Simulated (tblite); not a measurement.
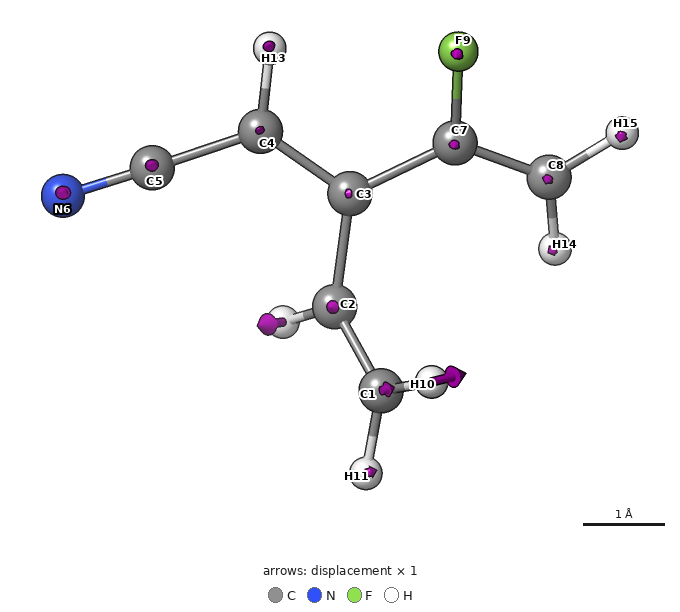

A relaxation of C7H6FN. The starting structure is drawn; purple arrows show the displacements, at their true length. The two geometries are superimposed by the best rigid fit.

The picture is a ball-and-stick view, seen face on.

These are results of GFN2-xTB geometry optimisation, gas phase (tblite 0.8.0), not measurements. 

### Which element moves most?

Hydrogen: up to 0.60 Å, against 0.21 Å for carbon.

### What happened in the run?

The largest move after the best rigid fit is that of an H atom, 0.60 Å. Largest moves by element: H 0.60 Å, C 0.21 Å, N 0.21 Å, F 0.15 Å. Near-neighbour distances that change, for instance: C–H 1.096 → 1.076 Å, C–C 1.346 → 1.328 Å, C–N 1.165 → 1.148 Å, C–C 1.474 → 1.459 Å. Bond angles that change, for instance: C–C–C 124.1° → 120.2°, C–C–H 118.1° → 114.7°, C–C–F 117.2° → 113.9°. Groups turn about C–C by about 25°. The energy falls by 3.68 kcal/mol in 90 geometry steps. Cost: 0.5 s on 1 thread of Intel(R) Xeon(R) Platinum 8488C (shared host).
